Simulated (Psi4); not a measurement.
**Run report: CuCl (charge +1), single-point calculation**

CuCl, charge +1, multiplicity 2, computed with CAM-B3LYP/cc-pVTZ, UKS (Psi4 1.11).

The run did not end well. The geometry is that of the parent species in another charge or spin state. The geometry comes from this level: PBE0-D4/def2-TZVP.

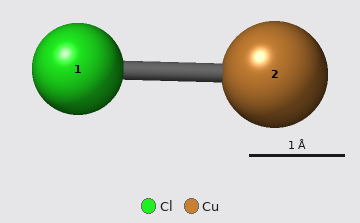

Fig. 1: The structure (ball-and-stick view, seen at an oblique angle; atoms are numbered from 1 in the order of the input). Sticks mark near contacts.

**The input (input.json)**
```
{
 "schema_name": "qcschema_input",
 "schema_version": 1,
 "molecule": {
  "schema_name": "qcschema_molecule",
  "schema_version": 2,
  "symbols": ["Cl", "Cu"],
  "geometry": [1.69754098, -0.65233346, 0.84357374, -1.64179406, 0.53857195, -0.83601484],
  "molecular_charge": 1,
  "molecular_multiplicity": 2,
  "fix_symmetry": "c1",
  "fix_com": true,
  "fix_orientation": true
 },
 "driver": "energy",
 "model": {
  "method": "cam-b3lyp",
  "basis": "cc-pVTZ"
 },
 "keywords": {
  "reference": "uks",
  "puream": true,
  "e_convergence": 1e-09,
  "d_convergence": 1e-08,
  "scf_type": "pk",
  "dft_radial_points": 99,
  "dft_spherical_points": 590,
  "maxiter": 100,
  "scf_properties": ["DIPOLE", "QUADRUPOLE", "LOWDIN_CHARGES"]
 }
}
```

Run on 1 thread of Intel Xeon (Granite Rapids), 12 GiB of memory available, shared host.

Launch command:
```bash
psi4 --qcschema input.json -n 1 --memory 1600MB
```

**File result.json**
```
{
 "driver": "energy",
 "model": {
  "method": "cam-b3lyp",
  "basis": "cc-pVTZ"
 }
}
```

**Outcome**

```csv
quantity,value
outcome,stopped at the time limit
wall time,5.1 min
peak memory,1.5 GiB
```

**Diagnosis**

The run was cut off by its time limit, so the output is incomplete.
